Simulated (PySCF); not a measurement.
## Geometry relaxation of CH₃F₃S

- system: CH₃F₃S, SMILES FSF.CF
- method: PBE0-D3(BJ)/def2-SVPD geometry optimisation, gas phase (PySCF 2.14.0)

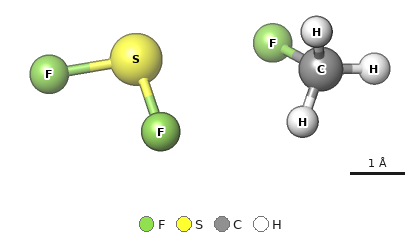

The structure as given in the input (ball-and-stick view, seen at a tilt). Bond lengths as drawn: C–F 1.41 Å, C–H 1.07 to 1.10 Å and F–S 1.63 to 1.65 Å.

The input
```
{"job": {"xc": "PBE0", "basis": "def2-SVPD", "d3": "d3bj", "grid": 2, "kind": "geom", "shake": 0.01}, "charge": 0, "multiplicity": 1, "parts": [{"atoms": "0-2", "charge": 0, "multiplicity": 1}, {"atoms": "3-7", "charge": 0, "multiplicity": 1}]}
F     -1.206320    -0.606577    -0.301267
S     -0.473628     0.760398     0.249349
F      1.033627     0.154394     0.146097
C      2.043571     2.668397     1.831129
F      0.819148     2.774241     1.145585
H      2.619696     1.940736     1.306229
H      1.792722     2.328390     2.846263
H      2.500778     3.651898     1.838182
```

The first line tells a small driver script what to run in PySCF; the rest is the geometry in Å.

Machine: 1 CPU thread, shared host.

Launched with:
```bash
OMP_NUM_THREADS=1 python <driver script> task.json out
```

Output
```
step   0  E = -736.72795406  max force = 0.029850
step   1  E = -736.72960700  max force = 0.003677
step   2  E = -736.72969218  max force = 0.001147
step   3  E = -736.72972326  max force = 0.000629
step   4  E = -736.72973976  max force = 0.000658
step   5  E = -736.72974664  max force = 0.000447
optimisation converged
```

Trajectory as extended XYZ (Å, eV, eV/Å), 6 frames, from step=0 to step=5
```
8
Properties=species:S:1:pos:R:3:forces:R:3 step=0 energy=-20047.38875
F    -1.2063   -0.6066   -0.3013    0.0379   0.3966   0.1322
S    -0.4736    0.7604    0.2493   -0.1915  -0.5834  -0.1891
F     1.0336    0.1544    0.1461    0.1224   0.1074   0.0436
C     2.0436    2.6684    1.8311   -1.5350   0.2004   0.3639
F     0.8192    2.7742    1.1456    0.3140   0.1974   0.1151
H     2.6197    1.9407    1.3062    0.7852  -0.6899  -0.4453
H     1.7927    2.3284    2.8463    0.2228   0.0418  -0.0203
H     2.5008    3.6519    1.8382    0.2441   0.3298  -0.0001
8
Properties=species:S:1:pos:R:3:forces:R:3 step=1 energy=-20047.43373
F    -1.1598   -0.7053   -0.2650   -0.0065  -0.1555  -0.0388
S    -0.4617    0.6298    0.3393    0.0945   0.1891   0.0204
F     1.0736    0.2849   -0.0904   -0.0908  -0.0369   0.0037
C     1.9809    2.6976    1.8643    0.1564   0.0719  -0.0497
F     0.7739    2.8337    1.2024   -0.1163  -0.0115  -0.0214
H     2.5952    1.9640    1.3250   -0.0161   0.0021   0.0144
H     1.7848    2.3552    2.8873   -0.0131  -0.0141   0.0447
H     2.4776    3.6783    1.8722   -0.0082  -0.0451   0.0266
8
Properties=species:S:1:pos:R:3:forces:R:3 step=2 energy=-20047.43605
F    -1.1522   -0.7117   -0.2600   -0.0203  -0.0590   0.0058
S    -0.4639    0.6374    0.3332    0.0418   0.0480  -0.0271
F     1.0665    0.2816   -0.0983   -0.0212   0.0106   0.0170
C     1.9831    2.6999    1.8651    0.0382  -0.0129   0.0221
F     0.7674    2.8324    1.2130   -0.0151   0.0117  -0.0091
H     2.5936    1.9655    1.3235   -0.0142   0.0017  -0.0064
H     1.7910    2.3556    2.8897    0.0086  -0.0009   0.0033
H     2.4802    3.6789    1.8749   -0.0177   0.0007  -0.0055
8
Properties=species:S:1:pos:R:3:forces:R:3 step=3 energy=-20047.43689
F    -1.1481   -0.7209   -0.2528    0.0031   0.0066   0.0239
S    -0.4662    0.6411    0.3247   -0.0063  -0.0160  -0.0324
F     1.0644    0.2863   -0.1026    0.0073   0.0103   0.0120
C     1.9843    2.6999    1.8668   -0.0167  -0.0168   0.0160
F     0.7635    2.8344    1.2221    0.0067   0.0035   0.0051
H     2.5896    1.9661    1.3193   -0.0030   0.0004  -0.0071
H     1.7988    2.3540    2.8926    0.0064   0.0014  -0.0127
H     2.4793    3.6793    1.8747    0.0024   0.0106  -0.0048
8
Properties=species:S:1:pos:R:3:forces:R:3 step=4 energy=-20047.43734
F    -1.1426   -0.7303   -0.2434    0.0181   0.0310   0.0200
S    -0.4682    0.6437    0.3167   -0.0305  -0.0310  -0.0159
F     1.0647    0.2935   -0.1038    0.0183  -0.0002   0.0045
C     1.9836    2.6995    1.8666   -0.0338  -0.0062  -0.0015
F     0.7578    2.8368    1.2311    0.0169   0.0027   0.0090
H     2.5836    1.9667    1.3120    0.0023   0.0006  -0.0061
H     1.8057    2.3510    2.8926    0.0034  -0.0012  -0.0064
H     2.4785    3.6791    1.8731    0.0053   0.0043  -0.0037
8
Properties=species:S:1:pos:R:3:forces:R:3 step=5 energy=-20047.43753
F    -1.1368   -0.7361   -0.2367    0.0136   0.0211   0.0088
S    -0.4693    0.6445    0.3136   -0.0230  -0.0178  -0.0016
F     1.0662    0.2982   -0.1009    0.0149  -0.0036   0.0027
C     1.9815    2.6992    1.8643   -0.0209   0.0047  -0.0099
F     0.7529    2.8409    1.2357    0.0094  -0.0014   0.0061
H     2.5774    1.9675    1.3039    0.0010   0.0003  -0.0038
H     1.8092    2.3478    2.8901   -0.0003  -0.0025  -0.0026
H     2.4780    3.6782    1.8707    0.0054  -0.0009   0.0002
```

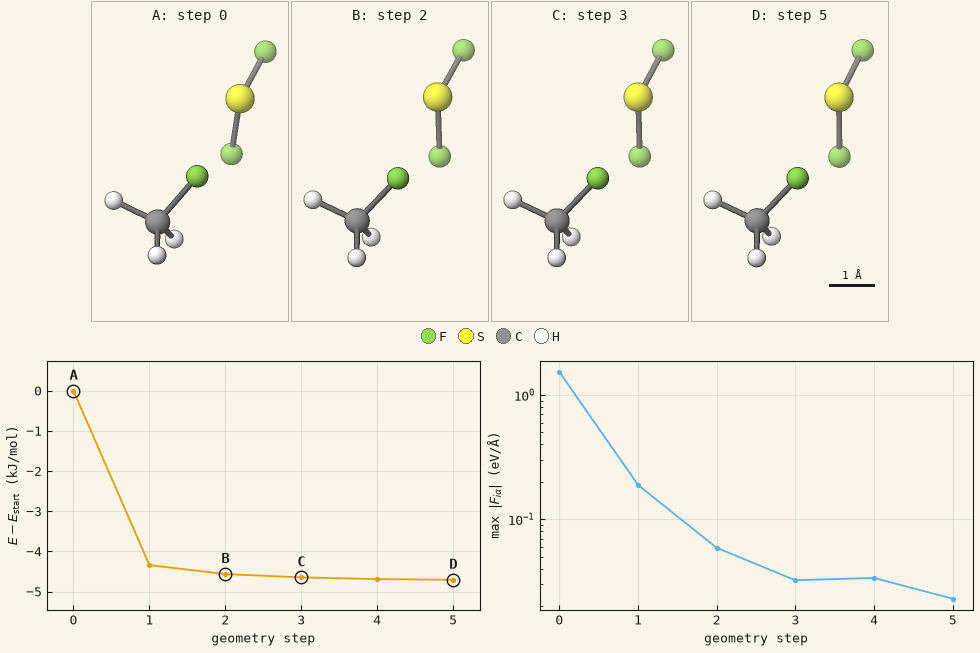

Frames of the relaxation (ball-and-stick view, seen at an oblique angle) above the curves, on which the letters mark them (steps are counted from 0).

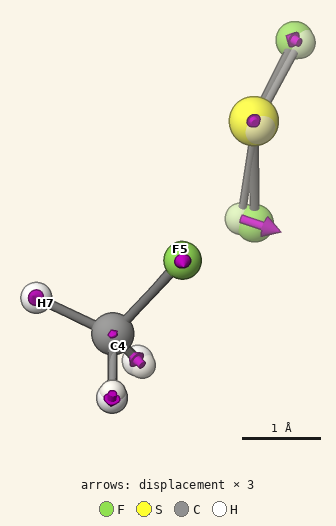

Start (faint) and end (solid) with the displacements as pink arrows, magnified 3 times (ball-and-stick view, seen at an oblique angle). The two geometries are laid on each other by the best rigid fit. After 5 geometry steps the energy has fallen by 4.71 kJ/mol. The largest force component goes from 1.5 to 0.023 eV/Å. F3 moves most after the best rigid fit: 0.19 Å. Largest moves by element: F 0.19 Å, H 0.10 Å, S 0.07 Å, C 0.03 Å. Among the contacts that change: C4–H6 1.066 → 1.097 Å, C4–F5 1.407 → 1.387 Å, F1–S2 1.646 → 1.629 Å, C4–H8 1.085 → 1.098 Å. Among the angles that change: H6–C4–H8 113.2° → 110.6°, F5–C4–H7 105.9° → 108.5°, F1–S2–F3 94.7° → 96.9°. (Atoms are counted from 1 in the order of the input.)

Results in brief

```tsv
quantity	value
outcome	converged
total energy	−736.729747 hartree
dipole moment	2.59 D
point group	C1
wall time	29 s
peak memory	0.56 GiB
```

Hardware: one thread of Intel Xeon 6975P-C. The machine was shared with other jobs.
